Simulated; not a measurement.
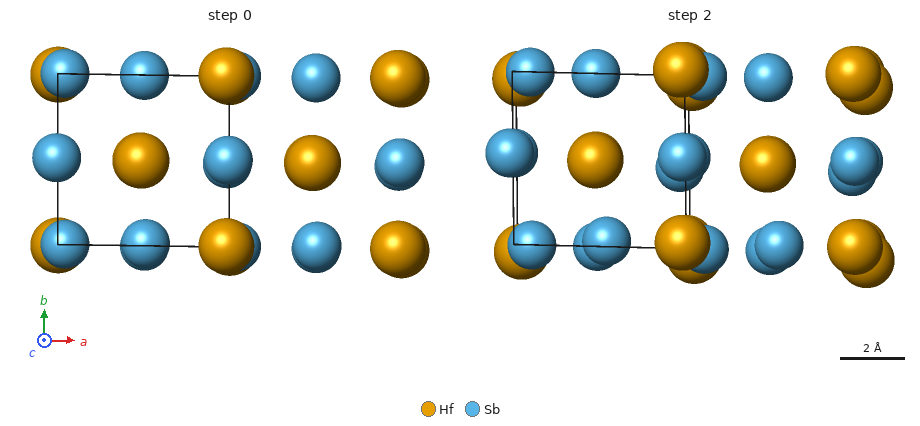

The structure of solid Hf2Sb3 (a generated structure, set up in P1) (coarse preliminary run) before (left) and after (right) a relaxation, at one scale.

The picture is a spheres-only view of the cell of the calculation, repeated 2 × 1 × 1 with one cell outlined, seen along the c axis.

Method: DFT PBE, scalar-relativistic, plane waves, PAW. (plane-wave cutoff 420 eV; k-point mesh 4 × 4 × 2; occupations gaussian; smearing width 0.2 eV; no spin polarisation; cell and atoms relaxed; force threshold 0.025 eV/Å; at most 60 steps)

> What changed between the two?

The run was cut off at its time limit before the relaxation converged, so the last structure is only a point on the way. A Sb atom moves most relative to the cell: 0.31 Å along +a. Largest moves by element: Sb 0.31 Å, Hf 0.27 Å. Cell: a 5.380 → 5.409 Å (+0.5 %), b 5.351 → 5.420 Å (+1.3 %), c 10.910 → 10.816 Å (−0.9 %), β 91.3° → 92.6°, γ 90.8° → 91.9°. Volume +0.8 %. Among the contacts that change: Hf–Sb 4.017 → 4.414 Å, Hf–Sb 3.933 → 4.234 Å, Hf–Sb 3.990 → 4.283 Å, Hf–Sb 3.552 → 3.310 Å. Among the angles between lasting bonds that change: Sb–Hf–Sb 176.5° → 162.3°, Hf–Sb–Hf 176.5° → 162.3°, Sb–Hf–Sb 85.4° → 71.2°. The space group stays P1 (No. 1). The energy falls by 98.7 meV per atom in 2 geometry steps. Largest force component: 2 eV/Å at the start, 1.9 eV/Å at the end. The pressure goes from 0.97 to −0.45 GPa. Cost: 6.2 min on 1 thread of Arm Neoverse V1 (shared host), peak memory 0.83 GiB.
